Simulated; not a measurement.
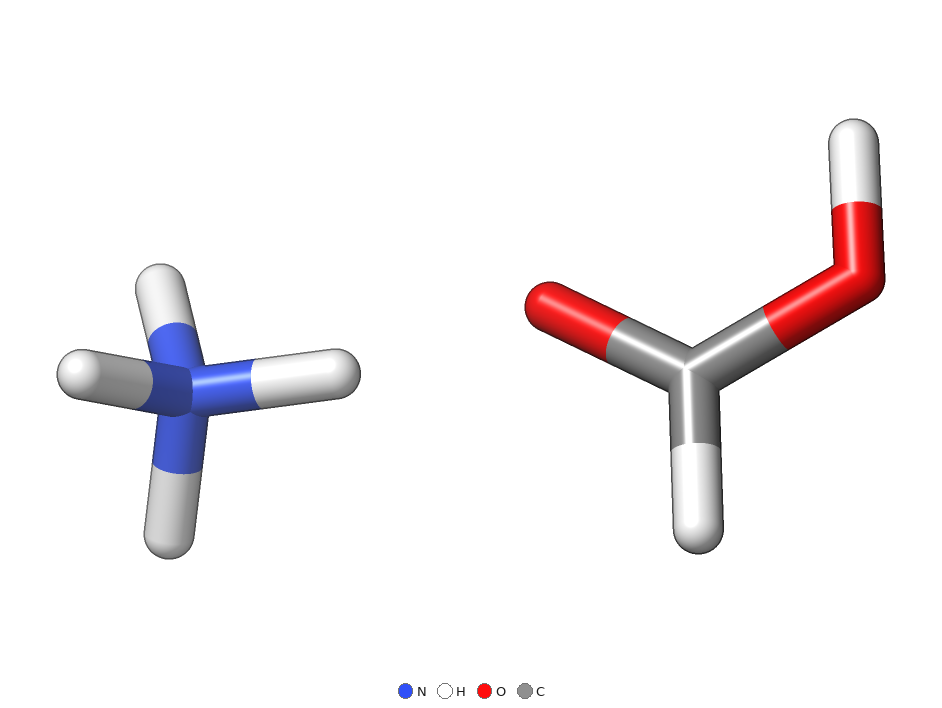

Starting geometry of the run.

Input:

```yaml
crystal:
  periodic: [false, false, false]
  atoms:
    - {symbol: N, position_ang: [0.147107, -0.031883, -1.953356]}
    - {symbol: H, position_ang: [1.111097, 0.158395, -2.227192]}
    - {symbol: H, position_ang: [-0.124225, -0.945889, -2.314043]}
    - {symbol: H, position_ang: [-0.457798, 0.680039, -2.361869]}
    - {symbol: H, position_ang: [0.074278, -0.009652, -0.882600]}
    - {symbol: O, position_ang: [-0.023122, 0.164341, 2.874993]}
    - {symbol: C, position_ang: [-0.401975, -0.140328, 1.670421]}
    - {symbol: O, position_ang: [0.205049, 0.165431, 0.660790]}
    - {symbol: H, position_ang: [0.808073, 0.667958, 2.855863]}
    - {symbol: H, position_ang: [-1.338386, -0.708513, 1.676994]}
basis:
  gaussian: {orbitals: def2-SVP}
total_charge: 1
hamiltonian: {xc: pbe0, dispersion: d4}
md: {n_steps: 30, timestep: 0.25, temperature: 1500, ensemble: nve, seed: 210, initial_velocities: maxwell_boltzmann}
```

It was started with:

```sh
dft run in.yaml --threads 4 --pin off --events-out ev --progress --plain --max-ram 9574MiB
```

Output (its end):

```
mean field -6699.68557615 eV, -246.2089037136 hartree, gradient 2.0e-5 eV, S^2 0.000000; 1 other end points of the search recorded, 0 dependent functions left out
the calculation of the forces begins
reference -6699.68559940 eV, -246.2089045679 hartree; 17, 17 occupied and 69, 69 virtual orbitals, 933 factors
md step    30: t =     7.50 fs  T =   555.1 K  F+E_penalty+E_count = -6699.75686132 eV  E_kin = 0.574048 eV  conserved = -6699.18281321 eV  (27 SCF iters)
Total energy: -6699.75688456 eV, -246.2115242494 hartree
Atom 0 at     0.154758    -0.062332    -1.938900 Å, force     3.013995     0.822172     0.377968 eV/Å
Atom 1 at     1.219091     0.152665    -1.974262 Å, force    -2.058650    -0.276866     0.216721 eV/Å
Atom 2 at     0.037876    -0.878355    -2.478293 Å, force    -0.323879    -1.712694    -1.164629 eV/Å
Atom 3 at    -0.325867     0.694042    -2.421037 Å, force    -0.428733     0.407722     0.363507 eV/Å
Atom 4 at    -0.080404    -0.269717    -0.924110 Å, force    -0.077049     1.022875     0.130721 eV/Å
Atom 5 at     0.035817     0.119945     2.906227 Å, force     0.094925     1.034947    -3.646385 eV/Å
Atom 6 at    -0.427982    -0.111629     1.678630 Å, force    -1.950443    -1.993537    -1.052712 eV/Å
Atom 7 at     0.150956     0.223124     0.651209 Å, force     0.572233     0.428484     0.661257 eV/Å
Atom 8 at     0.743430     0.723015     2.502720 Å, force     0.036904    -0.466966     2.027515 eV/Å
Atom 9 at    -1.394436    -0.709223     1.399771 Å, force     1.120696     0.733864     2.086036 eV/Å
Dipole moment:     0.082254    -0.086614    -1.803101 e Å
```

Self-consistency was reached.

Run time: the run behind this (10 atoms in its input) took 22 s on 4 threads of AMD EPYC 7R43. The host was shared with other jobs. The program was a development build.
